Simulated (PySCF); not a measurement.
# C6H5Se−: NMR shifts and electronic excitations in gas and solvents

Aim: compute the NMR shifts and electronic excitations of C6H5Se− (`[Se-]c1ccccc1`), and see what a dielectric continuum does where one was used.

Programs: PySCF 2.14.0, with density-fitted response routines of our own. Each step states its level of theory. These are calculated values for one molecule, in the gas phase or a continuum, unless marked as measured. Atoms are numbered from 0 throughout.

## 1. The starting structure

12 atoms, charge -1, multiplicity 1; geometry from: GFN2-xTB. The atoms were then displaced at random by about 0.01 Å, so the start is not that level's minimum.

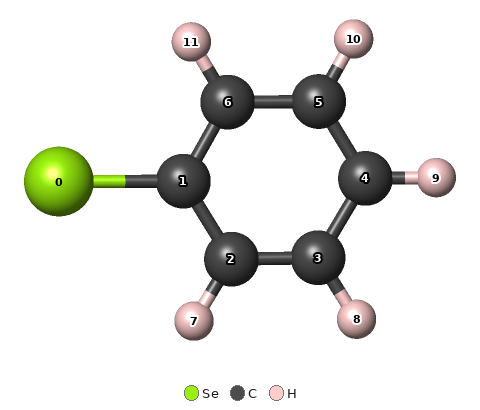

As it starts; selenium green, carbon dark grey, hydrogen pink, atoms numbered.

## 2. Relaxing the molecule at PBE0-D3(BJ)/def2-SVP

Job settings and geometry (Å):

```
{"job": {"xc": "PBE0", "basis": "def2-SVP", "d3": "d3bj", "grid": 1, "shake": 0.01, "kind": "geom"}, "charge": -1, "multiplicity": 1}
Se     3.216240     0.259710     0.065030
C      1.317230     0.113160     0.021470
C      0.492500     1.246360    -0.021240
C     -0.827790     1.125980    -0.043200
C     -1.456370    -0.136150    -0.040980
C     -0.653810    -1.253590     0.003130
C      0.733920    -1.140740     0.032770
H      0.991490     2.230760    -0.024590
H     -1.483830     2.017720    -0.048750
H     -2.535360    -0.228400    -0.041510
H     -1.113110    -2.246080     0.021770
H      1.358580    -2.016990     0.067070
```

On the command line:

```bash
$ OMP_NUM_THREADS=1 python probes_run.py task.json out
```

The driver reads the jobs from task.json and runs them one after another.

Output:

```text
step   0  E = -2632.23121461  max force = 0.074917
step   1  E = -2632.23787734  max force = 0.016910
step   2  E = -2632.23817330  max force = 0.005128
step   3  E = -2632.23812318  max force = 0.003929
step   4  E = -2632.23822388  max force = 0.001416
step   5  E = -2632.23823358  max force = 0.000237
optimisation converged
```

Run time: 45 s. Hardware: 1 thread of AMD EPYC 7B13, shared host; peak memory 0.56 GiB.

Step by step: (the energy doesn't fall at every step)

```
step  energy from step 0 (eV)  largest force component (eV/Å)
   0                   0.0000                          3.8524
   1                  -0.1813                          0.8695
   2                  -0.1894                          0.2637
   3                  -0.1880                          0.2020
   4                  -0.1907                          0.0728
   5                  -0.1910                          0.0122
```

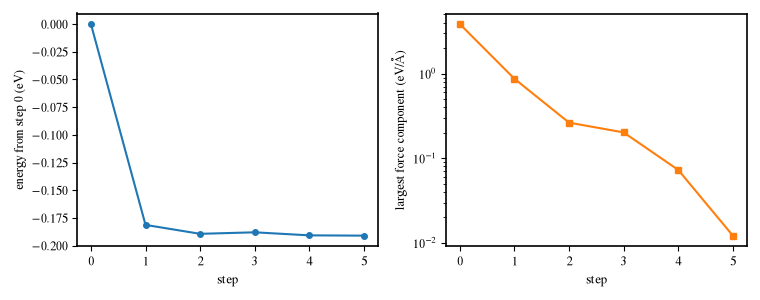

Energy and largest force along the relaxation.

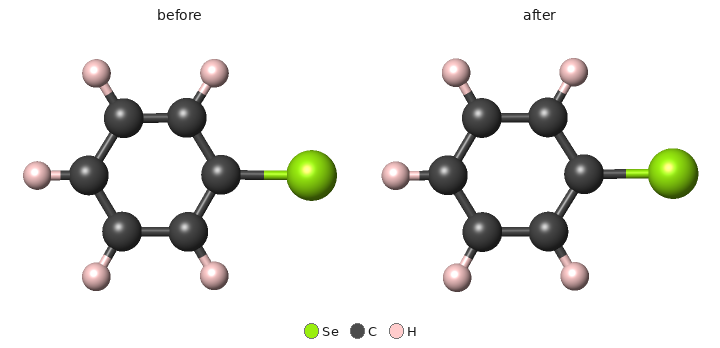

Before and after, at one scale.

Distances of close pairs at the start and the end, largest changes first:

```csv
bond,before (Å),after (Å),change (Å)
C2–C3,1.326,1.391,+0.065
C1–C6,1.383,1.419,+0.036
Se0–C1,1.905,1.874,-0.031
C4–C5,1.376,1.399,+0.023
C6–H11,1.077,1.094,+0.017
C1–C2,1.402,1.418,+0.016
C3–C4,1.410,1.399,-0.011
C4–H9,1.083,1.094,+0.011
```

The end geometry stands in the next job.

```csv
at the end point,value
point group (found at 0.08 Å tolerance),C2v
"rotational constants (GHz, main isotopes)","5.760, 0.961, 0.823"
```

## 3. Nuclear shieldings: PBE0/pcSseg-1 in chloroform

Job settings and geometry (Å):

```
{"job": {"kind": "nmr", "xc": "PBE0", "basis": "pcSseg-1", "solvent": "chloroform", "pop": true}, "charge": -1, "multiplicity": 1}
Se     3.485460     0.315946     0.132853
C      1.619409     0.145152     0.109481
C      0.756772     1.269883     0.056611
C     -0.628524     1.141104     0.038770
C     -1.236359    -0.118506     0.072745
C     -0.409255    -1.246001     0.125438
C      0.975809    -1.118814     0.143338
H      1.216965     2.261737     0.029729
H     -1.249440     2.043682    -0.002125
H     -2.325483    -0.219419     0.058575
H     -0.855774    -2.246862     0.153012
H      1.609514    -2.009253     0.184533
```

With the program's defaults for keys left out, this is: GIAO PBE0/pcSseg-1 NMR shielding, non-relativistic, IEF-PCM chloroform.

Output:

```text
coarse grid: 50776 points
cycle   1  E = -2632.4200005739  dE = -1.093e-01  |g| = 6.864e-01  |ddm| = 3.677e+00
cycle   2  E = -2632.4499212248  dE = -2.992e-02  |g| = 3.373e-01  |ddm| = 1.405e+00
cycle   3  E = -2632.4709170728  dE = -2.100e-02  |g| = 1.188e-01  |ddm| = 5.577e-01
cycle   4  E = -2632.4744670689  dE = -3.550e-03  |g| = 2.853e-02  |ddm| = 1.604e-01
cycle   5  E = -2632.4746765071  dE = -2.094e-04  |g| = 1.524e-02  |ddm| = 5.549e-02
cycle   6  E = -2632.4747190397  dE = -4.253e-05  |g| = 2.965e-03  |ddm| = 1.371e-02
cycle   7  E = -2632.4747213666  dE = -2.327e-06  |g| = 8.543e-04  |ddm| = 5.117e-03
final grid: 107184 points
cycle   8  E = -2632.4747605052  dE =  2.280e-07  |g| = 1.282e-03  |ddm| = 2.705e-03
cycle   9  E = -2632.4747596308  dE =  8.744e-07  |g| = 2.173e-03  |ddm| = 3.524e-03
cycle  10  E = -2632.4747608932  dE = -1.262e-06  |g| = 2.101e-04  |ddm| = 2.279e-03
cycle  11  E = -2632.4747608992  dE = -6.000e-09  |g| = 1.090e-05  |ddm| = 1.652e-04
cycle  12  E = -2632.4747608992  dE = -2.910e-11  |g| = 3.393e-06  |ddm| = 1.502e-05
converged SCF energy = -2632.4747608992

GIAO shielding tensors (ppm)
atom      isotropic    diamagn.    paramagn.     s11        s22        s33       span
  0 Se    1681.916    3001.651   -1319.735   1301.101   1362.609   2382.038   1080.936
  1 C        8.638     255.433    -246.795    -69.736    -65.052    160.702    230.439
  2 C       42.743     248.501    -205.759    -64.274     53.690    138.812    203.086
  3 C       54.263     253.536    -199.273    -56.517     50.676    168.629    225.146
  4 C       64.461     253.118    -188.656    -39.620     57.853    175.150    214.770
  5 C       54.290     253.534    -199.244    -56.480     50.724    168.628    225.108
  6 C       42.668     248.502    -205.834    -64.338     53.724    138.619    202.957
  7 H       23.699      30.606      -6.907     19.497     21.972     29.628     10.131
  8 H       24.510      30.457      -5.947     21.337     25.135     27.059      5.722
  9 H       24.770      30.944      -6.173     22.188     25.587     26.536      4.348
 10 H       24.511      30.439      -5.928     21.338     25.136     27.060      5.722
 11 H       23.698      30.610      -6.912     19.491     21.961     29.641     10.150
```

Run time: 18 s. Hardware: 1 thread of AMD EPYC 7B13, shared host; peak memory 0.88 GiB.

The references, computed at this level on geometries of the same kind, shield at (ppm): 1H TMS 31.25, 13C TMS 185.2, 77Se Me2Se 1807. Their shielding less the atom's gives the shift. The references are single molecules in the same continuum. Atoms listed in one row are averaged.

```
  atoms                  environment  σ (ppm)  δ (ppm)
     C1  substituted aromatic carbon      8.6    176.5
 C2, C6                  aromatic CH     42.7    142.5
 C3, C5                  aromatic CH     54.3    130.9
     C4                  aromatic CH     64.5    120.7
H7, H11   hydrogen on an aromatic CH    23.70     7.55
H8, H10   hydrogen on an aromatic CH    24.51     6.74
     H9   hydrogen on an aromatic CH    24.77     6.48
    Se0         selenium bonded to C     1682      125
```

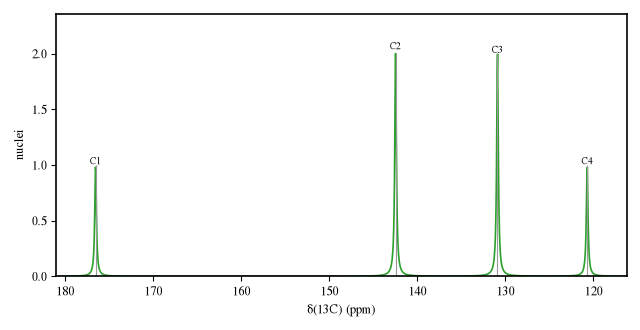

13C lines at the computed shifts, without couplings. Lines are broadened to a width of 0.22 ppm (Lorentzian).

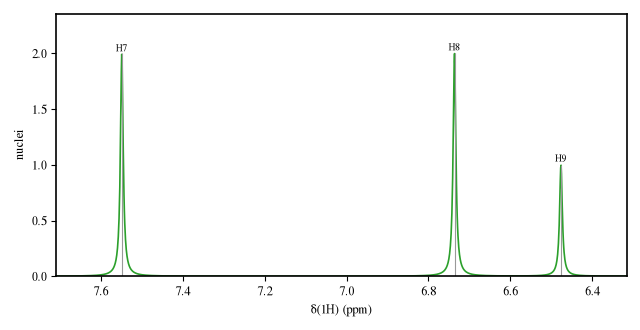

1H lines at the computed shifts, without couplings. Lines are broadened to a width of 0.01 ppm (Lorentzian).

Charges from the same density, by scheme (e):

| atoms | Mulliken | IAO | Hirshfeld | ESP fit |
| --- | --- | --- | --- | --- |
| Se0 | -0.66 | -0.66 | -0.64 | -0.74 |
| C1 | -0.24 | -0.12 | -0.07 | -0.36 |
| C2, C6 | -0.06 | -0.19 | -0.10 | 0.24 |
| C3, C5 | -0.12 | -0.17 | -0.08 | -0.42 |
| C4 | -0.14 | -0.21 | -0.10 | -0.05 |

IAO charges:

```csv
atom,value (e)
Se0,-0.66
C1,-0.12
C2,-0.19
C3,-0.17
C4,-0.21
C5,-0.17
C6,-0.19
H7,0.14
H8,0.14
H9,0.14
H10,0.14
H11,0.14
```

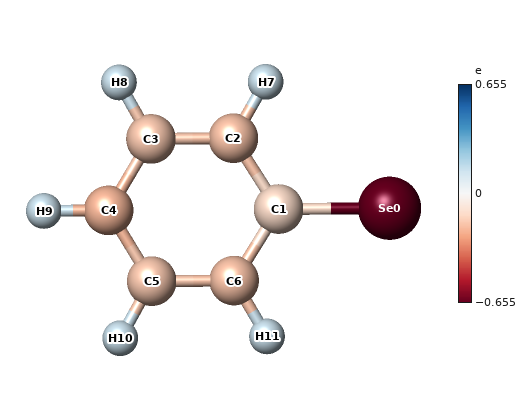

IAO charges, as colours on the atoms.

Mayer bond orders: Se0–C1 1.05, C1–C2 1.32, C2–C3 1.45, C3–C4 1.40, C4–C5 1.40, C5–C6 1.45, C6–C1 1.32.

Ring of atoms C1, C2, C3, C4, C5, C6: NICS(0) -6.2, NICS(1) -9.4, NICS(1)zz -22.3 ppm (means of both faces).

## 4. NMR shieldings: PBE0/pcSseg-1 in tetrahydrofuran

Same as in step 3 but for these lines:

```diff
@@ -1,2 +1,2 @@
-{"job": {"kind": "nmr", "xc": "PBE0", "basis": "pcSseg-1", "solvent": "chloroform", "pop": true}, "charge": -1, "multiplicity": 1}
+{"job": {"kind": "nmr", "xc": "PBE0", "basis": "pcSseg-1", "solvent": "tetrahydrofuran", "pop": false}, "charge": -1, "multiplicity": 1}
 Se     3.485460     0.315946     0.132853
```

Level: GIAO PBE0/pcSseg-1 NMR shielding, non-relativistic, IEF-PCM tetrahydrofuran.

Output:

```text
coarse grid: 50776 points
cycle   1  E = -2632.4291870029  dE = -1.184e-01  |g| = 6.849e-01  |ddm| = 3.677e+00
cycle   2  E = -2632.4586602456  dE = -2.947e-02  |g| = 3.347e-01  |ddm| = 1.375e+00
cycle   3  E = -2632.4791349980  dE = -2.047e-02  |g| = 1.156e-01  |ddm| = 5.278e-01
cycle   4  E = -2632.4825414644  dE = -3.406e-03  |g| = 2.453e-02  |ddm| = 1.518e-01
cycle   5  E = -2632.4827071604  dE = -1.657e-04  |g| = 1.277e-02  |ddm| = 5.346e-02
cycle   6  E = -2632.4827328331  dE = -2.567e-05  |g| = 2.327e-03  |ddm| = 1.206e-02
cycle   7  E = -2632.4827341765  dE = -1.343e-06  |g| = 9.756e-04  |ddm| = 4.027e-03
final grid: 107184 points
cycle   8  E = -2632.4827731683  dE =  4.282e-07  |g| = 1.603e-03  |ddm| = 3.108e-03
cycle   9  E = -2632.4827716435  dE =  1.525e-06  |g| = 2.825e-03  |ddm| = 4.460e-03
cycle  10  E = -2632.4827738387  dE = -2.195e-06  |g| = 1.779e-04  |ddm| = 2.858e-03
cycle  11  E = -2632.4827738419  dE = -3.205e-09  |g| = 7.725e-06  |ddm| = 1.361e-04
cycle  12  E = -2632.4827738420  dE = -2.274e-11  |g| = 3.440e-06  |ddm| = 1.181e-05
converged SCF energy = -2632.4827738420

GIAO shielding tensors (ppm)
atom      isotropic    diamagn.    paramagn.     s11        s22        s33       span
  0 Se    1708.520    3001.739   -1293.219   1327.639   1376.305   2421.618   1093.979
  1 C       10.441     255.811    -245.370    -69.736    -59.760    160.819    230.555
  2 C       42.825     248.508    -205.683    -64.311     53.540    139.247    203.559
  3 C       53.690     253.447    -199.757    -57.111     48.943    169.239    226.349
  4 C       63.387     253.091    -189.704    -41.172     55.452    175.882    217.053
  5 C       53.718     253.449    -199.731    -57.077     48.995    169.235    226.312
  6 C       42.746     248.504    -205.758    -64.380     53.547    139.071    203.450
  7 H       23.691      30.605      -6.914     19.455     21.977     29.641     10.186
  8 H       24.407      30.345      -5.937     21.199     25.056     26.967      5.768
  9 H       24.647      30.829      -6.183     22.025     25.476     26.439      4.414
 10 H       24.408      30.328      -5.920     21.200     25.057     26.967      5.767
 11 H       23.690      30.609      -6.919     19.449     21.965     29.655     10.206
```

Wall time 15 s (1 thread of AMD EPYC 7B13, shared host); peak memory 0.96 GiB.

Key values: δ C1 174.8, C2 142.5, C3 131.6, C4 121.9, H7 7.55, H8 6.84 ppm (means over like atoms).

(Continued in part 2 of 2.)
